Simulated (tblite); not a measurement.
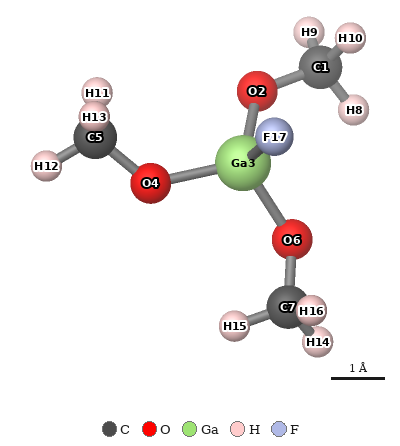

**Figure 1.** The structure (ball-and-stick view, seen at a tilt; atoms are numbered from 1 in the order of the input). Sticks mark near contacts.

# Run report: C3H9FGaO3 (charge −1), frequency calculation

- system: C3H9FGaO3, charge −1, SMILES C[O][Ga-]([F])([O]C)[O]C
- method: GFN2-xTB harmonic vibrations, gas phase (tblite 0.8.0)

## Input file
```
{"job": {"kind": "ir", "xc": "GFN2-xTB", "basis": "xTB"}, "charge": -1, "multiplicity": 1}
C     -0.742417     2.756564     0.041415
O      0.160593     1.710749     0.237712
Ga     0.080949     0.025682    -0.439025
O      1.322684    -1.044957     0.345511
C      2.674810    -0.778709     0.564572
O     -1.587505    -0.667315    -0.237464
C     -2.004213    -1.978686    -0.470074
H     -1.783612     2.439277     0.165079
H     -0.525571     3.538882     0.785673
H     -0.642391     3.196435    -0.959189
H      2.838448     0.201465     1.025447
H      3.068718    -1.551940     1.242489
H      3.252897    -0.811232    -0.367621
H     -3.022603    -2.088921    -0.065798
H     -1.356623    -2.716108     0.017186
H     -2.032389    -2.213845    -1.541553
F      0.452536     0.107925    -2.235000
```

The first line tells a small driver script what to run in tblite; the rest is the geometry in Å.

Launch command:
```bash
OMP_NUM_THREADS=1 python <driver script> task.json out
```

## Output
```
mode    cm-1     km/mol
  1       6.9      2.08
  2      18.3      2.23
  3      31.7     10.01
  4      60.6      1.68
  5      63.3      1.80
  6      65.3      0.95
  7      68.2      0.78
  8      71.2      0.60
  9     122.0      1.24
 10     161.9     11.30
 11     162.7     11.86
 12     194.0     46.48
 13     251.5     37.28
 14     251.9     36.84
 15     347.1      1.22
 16     379.8    116.83
 17     405.2    110.17
 18     405.5    110.66
 19    1060.3    262.35
 20    1060.6    263.41
 21    1081.6      0.60
 22    1139.1      0.73
 23    1139.5      0.82
 24    1140.4      0.64
 25    1157.6     18.95
 26    1157.7     18.79
 27    1159.9      0.56
 28    1415.2      1.23
 29    1415.6     24.31
 30    1415.8     22.89
 31    1491.6      1.11
 32    1491.7      1.12
 33    1492.1      0.58
 34    1505.8      0.32
 35    1506.1      1.00
 36    1506.2      1.10
 37    2835.6    117.91
 38    2837.0    119.33
 39    2838.0    144.39
 40    2866.5     75.89
 41    2867.6     70.23
 42    2868.4    120.80
 43    2898.7     19.20
 44    2900.8     91.90
 45    2901.9    103.60
ZPE 312.334  H(298)-E 353.114  G(298)-E 205.365 kJ/mol  S 495.55 J/(mol K)
```

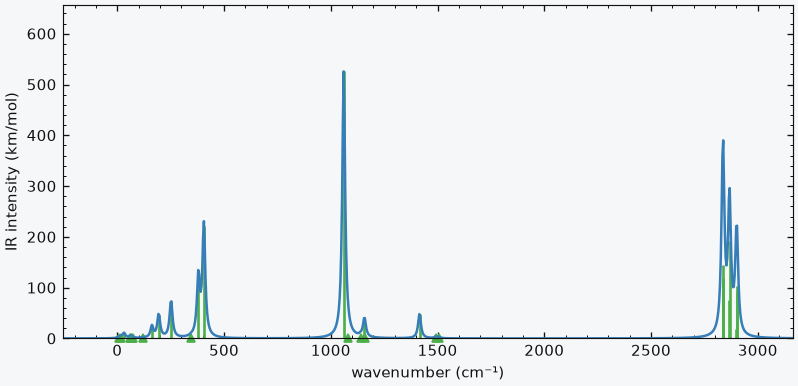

**Figure 2.** Harmonic infrared spectrum, unscaled: sticks (degenerate modes added up, dark ones marked on the axis) with a Lorentzian envelope of 16 cm⁻¹ full width, scaled to the tallest stick. 45 modes from 7 to 2902 cm⁻¹, none imaginary. The strongest line is at 1060 cm⁻¹ (526 km/mol).

## Key numbers

| quantity | value |
| --- | --- |
| outcome | converged |
| total energy | −803.0129 eV |
| zero-point energy | 74.6490 kcal/mol |
| hardware | 1 CPU thread, shared host |
| peak memory | 0.31 GiB |

Timing: the GFN2-xTB harmonic vibrations run behind this (17 atoms in its input) took 0.47 s on one thread of AMD EPYC 9R45. The machine was shared with other jobs, which can slow a run.
